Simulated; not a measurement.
# Run report: Zr$_{2}$Sb$_{3}$, geometry relaxation (part 1 of 2)

Zr$_{2}$Sb$_{3}$ (Pn-3m, 10 atoms in the cell), computed with DFT, PBE, plane waves, PAW, no spin polarisation.

The structure was made by swapping elements on the sites of another compound; it need not be a known phase. Figures and captions count atoms from 1; the log counts them from 0 in places.

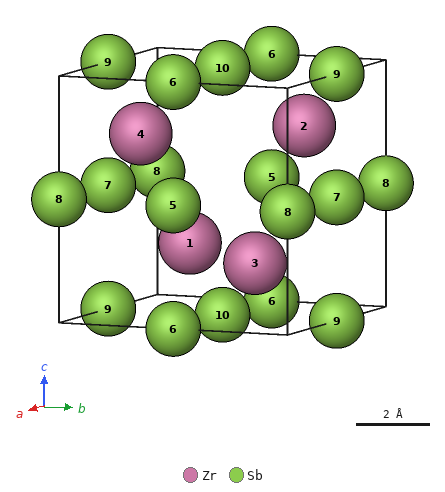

Fig. 1: The starting structure (spheres-only view of the cell of the calculation, seen slightly off an axis; atoms are numbered from 1 in the order of the input).

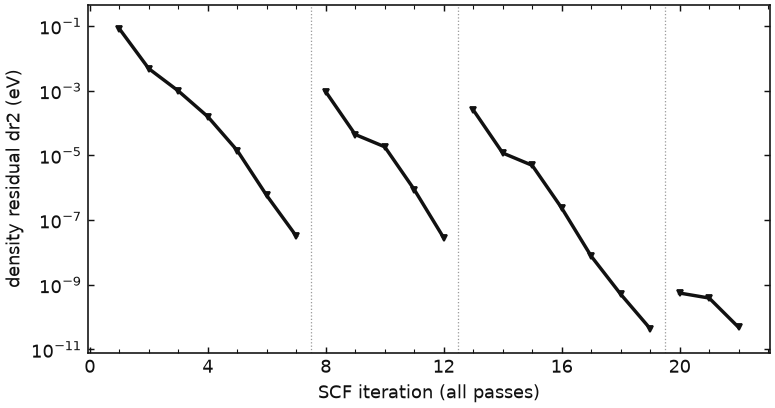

Fig. 2: Convergence of the self-consistent field: density residual dr2 against the SCF iteration. The dotted lines part the SCF passes of the relaxation: geometry steps, rejected trials and re-solves on a re-selected basis. The passes take 7, 5, 7 and 3 iterations.

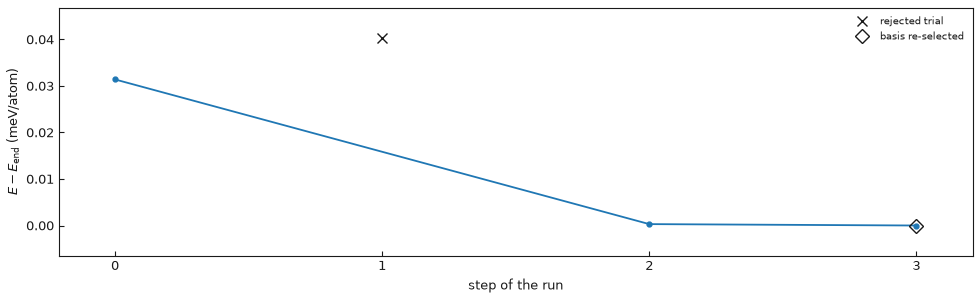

Fig. 3: Progress of the relaxation, step by step (the first geometry is step 0 here and step 1 in the log). The atoms keep their places relative to the cell (all moves are under 0.005 Å). The energy falls by next to nothing (0.0 meV per atom) in 2 geometry steps. All forces vanish by symmetry, so only the cell relaxes. Pressure: 0.14 GPa at the start and 0.00 GPa at the end. The line search rejected the trial step at point 1 (counted from 0) and went back. A last SCF at the same geometry on a re-selected plane-wave basis shifts the energy by next to nothing (0.0 meV per atom).

These pictures come from the run below.

**Input file**
```yaml
crystal:
  lattice:
    - [6.8399311539, 0.0, 0.0]
    - [0.0, 6.8399311539, 0.0]
    - [0.0, 0.0, 6.8399311539]
  atoms:
    - { symbol: Zr, position: [0.25, 0.25, 0.25] }
    - { symbol: Zr, position: [0.25, 0.75, 0.75] }
    - { symbol: Zr, position: [0.75, 0.75, 0.25] }
    - { symbol: Zr, position: [0.75, 0.25, 0.75] }
    - { symbol: Sb, position: [0.0, 0.5, 0.5] }
    - { symbol: Sb, position: [0.0, 0.5, 0.0] }
    - { symbol: Sb, position: [0.5, 0.0, 0.5] }
    - { symbol: Sb, position: [0.0, 0.0, 0.5] }
    - { symbol: Sb, position: [0.5, 0.0, 0.0] }
    - { symbol: Sb, position: [0.5, 0.5, 0.0] }
basis:
  ecutwfc: "58.8 Ry"
kpoints:
  mp_grid: { grid: [6, 6, 6] }
hamiltonian:
  xc: pbe
scf:
  occupations: { method: gaussian, width: 0.1 }
output:
  forces: true
  eigenvalues: true
  stress: true
relax:
  adjacent_minimum: "off"
  f_tol: 0.01
  max_steps: 80
  cell: { stress_tol: 0.05 }
```

Run as:
```bash
dft run input.yaml --threads 1 --pin off --max-ram 2560MiB --backend cpu --events-out ev --progress --plain --runs-dir out
```

**The program's output**
```
Engine: dft, aarch64-unknown-linux-gnu
Pseudopotentials: kind: paw
Pseudopotential: Zr, paw, valence charge 12, recommended cutoff 420 eV (normal), Zr.paw
Pseudopotential: Sb, paw, valence charge 15, recommended cutoff 420 eV (normal), Sb.paw
Functional definition: PBE
  parameter kappa = 0.804
  parameter beta = 0.06672455060314922
  exchange = pbe_x(kappa = kappa, mu = beta*pi^2/3)
  correlation = pbe_c(beta = beta)
Crystal: 10 atoms, lattice volume = 320.004 Å³
Basis set: ecut = 800.0147556320471 eV, 16375 PW (Γ), exchange–correlation on 128×128×128 points (8 copies of the dense FFT grid, shifted against one another)
Bands: 83, of which v1, the nominal top of the filled ones, is band 69 counted from 1 (68 counted from 0)
Symmetry: 48 space group operations
Space group: Pn-3m (ITA 224), of the structure as read, at distance tolerance 6.8e-5 Å
k-points: 20 of 216
Non-local potential: Zr, projectors of the file, l = 0: 3, l = 1: 2, l = 2: 2, l = 3: 2
Non-local potential: Sb, projectors of the file, l = 0: 2, l = 1: 2, l = 2: 2, l = 3: 2
PAW form: soft (Blöchl's): semilocal exchange-correlation on the pseudo side does not see the compensation charge
PAW one-centre angular grid: Zr, 590 points (default); XC on 64 Gauss nodes
PAW one-centre angular grid: Sb, 590 points (default); XC on 64 Gauss nodes
Initial density: superposition of atomic densities (neutral atoms: chi_scale 0, normalization atom), corrected by the library's trained network
Initial wavefunctions: pseudopotential atomic-orbital guess
Functional: x = pbe(κ = 0.804, μ = 0.2195149727645171), c = pbe(β = 0.06672455060314922)
SCF iter   1: F=—  HF=-55641.980187 eV  |F-HF|=—  |Δ(HF+E_count)|=         —  Δρ=4.65e-3  dr2=8.35e-2  ethr=1.77e-3  ⟨swp⟩=7.0  Hψ=7141  notcnv=0
preconditioner: auto → LDOS  [metal: Δε(μ)=0.017 eV  Ē_g=5.163 eV  σ=0.100 eV  W_gap=0.10  n_scr=80 (ndim 8)  ℏωp=14.1 eV  f_vac=0.056  D(μ)=11.73/eV (n_scr^D=80)  β→1.0]
SCF iter   2: F=—  HF=-55641.975449 eV  |F-HF|=—  |Δ(HF+E_count)|=   4.74e-3  Δρ=1.38e-3  dr2=4.84e-3  ethr=6.05e-5  ⟨swp⟩=2.0  Hψ=2498  notcnv=0  defer=24
SCF iter   3: F=—  HF=-55641.975900 eV  |F-HF|=—  |Δ(HF+E_count)|=   4.51e-4  Δρ=4.79e-4  dr2=9.92e-4  ethr=3.51e-6  ⟨swp⟩=2.0  Hψ=3002  notcnv=0  defer=24
SCF iter   4: F=—  HF=-55641.975855 eV  |F-HF|=—  |Δ(HF+E_count)|=   4.52e-5  Δρ=1.61e-4  dr2=1.59e-4  ethr=7.19e-7  ⟨swp⟩=3.0  Hψ=3139  notcnv=0  defer=24
SCF iter   5: F=—  HF=-55641.975847 eV  |F-HF|=—  |Δ(HF+E_count)|=   7.91e-6  Δρ=5.49e-5  dr2=1.42e-5  ethr=1.15e-7  ⟨swp⟩=3.0  Hψ=3218  notcnv=0  defer=24
SCF iter   6: F=—  HF=-55641.976136 eV  |F-HF|=—  |Δ(HF+E_count)|=   2.89e-4  Δρ=1.27e-5  dr2=5.77e-7  ethr=1.03e-8  ⟨swp⟩=2.0  Hψ=2908  notcnv=0  defer=24
SCF iter   7: F=-55641.976137 eV  HF=-55641.976137 eV  |F-HF|=8.34e-9  |Δ(HF+E_count)|=   1.98e-7  Δρ=2.79e-6  dr2=3.22e-8  ethr=7.25e-11  ⟨swp⟩=10.8  Hψ=7785  notcnv=0
SCF 1 converged in 7 iterations: F = -55641.976137 eV  dr2 = 3.22e-8
  greatest PAW one-centre occupation: 0.996 electrons in one spin orbital (limit 2), on the Zr atom at site 3 (counted from 0), in its partial waves of l = 0
relax step   1: F+E_penalty+E_count = -55641.97613658 eV  Δ(F+E_penalty+E_count) = +0.000e0 eV  max|allowed force component| = 7.286e-18 eV/Å  Δτ_max = 0.0000 Å  P = +0.136 GPa  Ω = 320.004 Å³  (7 SCF iters, dr2 threshold 1.00e-7 eV, accepted)
Crystal: 10 atoms, lattice volume = 321.581 Å³
Basis set: ecut = 800.0147556320471 eV, 16519 PW (Γ), exchange–correlation on 128×128×128 points (8 copies of the dense FFT grid, shifted against one another)
Initial density: handed on by an earlier stage of this run
Initial wavefunctions: those handed on with the density
iter 1 solved again at ethr=5.62e-7 eV; its pass at ethr=3.10e-3 eV (dr2=7.76e-4 eV) is discarded
SCF iter   1: F=—  HF=-55641.975954 eV  |F-HF|=—  |Δ(HF+E_count)|=         —  Δρ=3.19e-4  dr2=9.36e-4  ethr=5.62e-7  ⟨swp⟩=2.7  Hψ=7521  notcnv=0
preconditioner: auto → LDOS  [metal: Δε(μ)=0.009 eV  Ē_g=5.105 eV  σ=0.100 eV  W_gap=0.05  n_scr=80 (ndim 8)  ℏωp=14.0 eV  f_vac=0.048  D(μ)=12.41/eV (n_scr^D=92)  β→1.0]
SCF iter   2: F=—  HF=-55641.975759 eV  |F-HF|=—  |Δ(HF+E_count)|=   1.95e-4  Δρ=1.04e-4  dr2=4.44e-5  ethr=5.62e-7  ⟨swp⟩=2.0  Hψ=2119  notcnv=0
SCF iter   3: F=—  HF=-55641.976052 eV  |F-HF|=—  |Δ(HF+E_count)|=   2.93e-4  Δρ=5.78e-5  dr2=1.85e-5  ethr=3.22e-8  ⟨swp⟩=2.0  Hψ=2965  notcnv=0
SCF iter   4: F=—  HF=-55641.976047 eV  |F-HF|=—  |Δ(HF+E_count)|=   4.18e-6  Δρ=1.56e-5  dr2=8.84e-7  ethr=1.34e-8  ⟨swp⟩=2.0  Hψ=2973  notcnv=0
SCF iter   5: F=-55641.976047 eV  HF=-55641.976047 eV  |F-HF|=1.53e-8  |Δ(HF+E_count)|=   2.19e-7  Δρ=2.66e-6  dr2=2.83e-8  ethr=3.36e-11  ⟨swp⟩=5.4  Hψ=8400  notcnv=0
SCF 2 converged in 5 iterations: F = -55641.976047 eV  dr2 = 2.83e-8
  greatest PAW one-centre occupation: 0.996 electrons in one spin orbital (limit 2), on the Zr atom at site 0 (counted from 0), in its partial waves of l = 0
relax step   2: F+E_penalty+E_count = -55641.97604715 eV  Δ(F+E_penalty+E_count) = +8.944e-5 eV  max|allowed force component| = 5.031e-18 eV/Å  Δτ_max = 0.0000 Å  P = -0.152 GPa  Ω = 321.581 Å³  energy of the carried Pulay correction = -6.522e-6 eV  (5 SCF iters, dr2 threshold 4.64e-8 eV, rejected (line search))
Crystal: 10 atoms, lattice volume = 320.748 Å³
iter 1 solved again at ethr=1.54e-7 eV; its pass at ethr=3.10e-3 eV (dr2=2.13e-4 eV) is discarded
SCF iter   1: F=—  HF=-55641.976203 eV  |F-HF|=—  |Δ(HF+E_count)|=         —  Δρ=1.67e-4  dr2=2.57e-4  ethr=1.54e-7  ⟨swp⟩=2.8  Hψ=7721  notcnv=0
preconditioner: auto → LDOS  [metal: Δε(μ)=0.013 eV  Ē_g=5.103 eV  σ=0.100 eV  W_gap=0.07  n_scr=80 (ndim 8)  ℏωp=14.1 eV  f_vac=0.048  D(μ)=12.48/eV (n_scr^D=92)  β→1.0]
SCF iter   2: F=—  HF=-55641.976171 eV  |F-HF|=—  |Δ(HF+E_count)|=   3.19e-5  Δρ=5.43e-5  dr2=1.19e-5  ethr=1.54e-7  ⟨swp⟩=2.0  Hψ=2113  notcnv=0
SCF iter   3: F=—  HF=-55641.976449 eV  |F-HF|=—  |Δ(HF+E_count)|=   2.78e-4  Δρ=2.98e-5  dr2=4.94e-6  ethr=8.65e-9  ⟨swp⟩=2.0  Hψ=2965  notcnv=0
SCF iter   4: F=—  HF=-55641.976448 eV  |F-HF|=—  |Δ(HF+E_count)|=   1.11e-6  Δρ=8.16e-6  dr2=2.37e-7  ethr=3.58e-9  ⟨swp⟩=2.0  Hψ=2973  notcnv=0
SCF iter   5: F=—  HF=-55641.976448 eV  |F-HF|=—  |Δ(HF+E_count)|=   5.86e-8  Δρ=1.43e-6  dr2=7.68e-9  ethr=1.71e-10  ⟨swp⟩=2.0  Hψ=3049  notcnv=0
SCF iter   6: F=—  HF=-55641.976448 eV  |F-HF|=—  |Δ(HF+E_count)|=   5.78e-9  Δρ=3.72e-7  dr2=5.13e-10  ethr=5.56e-12  ⟨swp⟩=2.0  Hψ=2367  notcnv=0
SCF iter   7: F=-55641.976448 eV  HF=-55641.976448 eV  |F-HF|=1.46e-11  |Δ(HF+E_count)|=  7.28e-11  Δρ=1.02e-7  dr2=4.40e-11  ethr=1.00e-12  ⟨swp⟩=5.0  Hψ=6306  notcnv=0
SCF 3 converged in 7 iterations: F = -55641.976448 eV  dr2 = 4.40e-11
relax step   3: F+E_penalty+E_count = -55641.97644776 eV  Δ(F+E_penalty+E_count) = -3.112e-4 eV  max|allowed force component| = 1.561e-17 eV/Å  Δτ_max = 0.0000 Å  P = -0.001 GPa  Ω = 320.748 Å³  energy of the carried Pulay correction = -3.083e-6 eV  (7 SCF iters, accepted)
Initial wavefunctions: pseudopotential atomic-orbital guess (no wavefunctions were taken with the density)
iter 1 solved again at ethr=3.96e-8 eV; its pass at ethr=3.10e-3 eV (dr2=5.47e-5 eV) is discarded
SCF iter   1: F=—  HF=-55641.976162 eV  |F-HF|=—  |Δ(HF+E_count)|=         —  Δρ=1.69e-6  dr2=5.55e-10  ethr=3.96e-8  ⟨swp⟩=4.0  Hψ=12398  notcnv=0
eigensolver tolerance schedule: the retry pair's looser diagonalisation over-reported the residual by 98635.94 of it (diagonalisation noise at an unbounded share of the residual, at the tolerance the schedule requests for it); recorded, not acted on — ethr = c·dr2/N_el stays at c = 1.0e-1
preconditioner: auto → LDOS  [metal: Δε(μ)=0.008 eV  Ē_g=5.109 eV  σ=0.100 eV  W_gap=0.05  n_scr=80 (ndim 8)  ℏωp=14.1 eV  f_vac=0.048  D(μ)=12.45/eV (n_scr^D=92)  β→1.0]
SCF iter   2: F=—  HF=-55641.976451 eV  |F-HF|=—  |Δ(HF+E_count)|=   2.89e-4  Δρ=3.19e-7  dr2=3.89e-10  ethr=1.00e-12  ⟨swp⟩=4.0  Hψ=4811  notcnv=0
SCF iter   3: F=-55641.976451 eV  HF=-55641.976451 eV  |F-HF|=9.24e-10  |Δ(HF+E_count)|=  9.90e-10  Δρ=1.43e-7  dr2=4.81e-11  ethr=1.00e-12  ⟨swp⟩=6.2  Hψ=6049  notcnv=0
SCF 4 converged in 3 iterations: F = -55641.976451 eV  dr2 = 4.81e-11
relax step   4: F+E_penalty+E_count = -55641.97645067 eV  Δ(F+E_penalty+E_count) = -2.909e-6 eV  max|allowed force component| = 1.550e-17 eV/Å  Δτ_max = 0.0000 Å  P = -0.001 GPa  Ω = 320.748 Å³  stress off target by 5.78e-4 GPa  SCF on the basis re-selected at this cell (its energy is not comparable with the rows above)  (3 SCF iters)
basis re-selected at this cell: Δ(F+E_penalty+E_count) = -2.909e-6 eV, ΔP = -0.000 GPa vs the last step (what re-selecting the basis moved, of the pressure what is left beyond the Pulay correction that the steps carried, after the strain that the cell walked since its last selection, with what the two solves' SCF thresholds leave and, on support functions, any second-order correction that the steps lacked; it is no measure of the basis error at this ecutwfc). This SCF's stress stands 5.78e-4 GPa from its target on what of the cell is left free (relax.cell.stress_tol is 5.00e-2 GPa) and its largest allowed force component is 1.55e-17 eV/Å (relax.f_tol is 1.00e-2 eV/Å): within both
SCF converged after 3 iterations
Free energy (F): -55641.976451 eV
Harris-Foulkes:  -55641.976451 eV  (|F-HF|=9.24e-10)
Internal energy: -55641.914191 eV  (E = F + TS)
E sigma→0 (E₀):  -55641.945321 eV
Entropy (-TS):   -0.062259 eV (-6.226 meV/atom)
Fermi energy:    9.251734 eV
```

The run behind this (10 atoms in its input) took 4.7 min of wall time on one thread of Arm Neoverse V2, with a peak memory of 1.4 GiB. The host was shared with other jobs. The program was a development build.
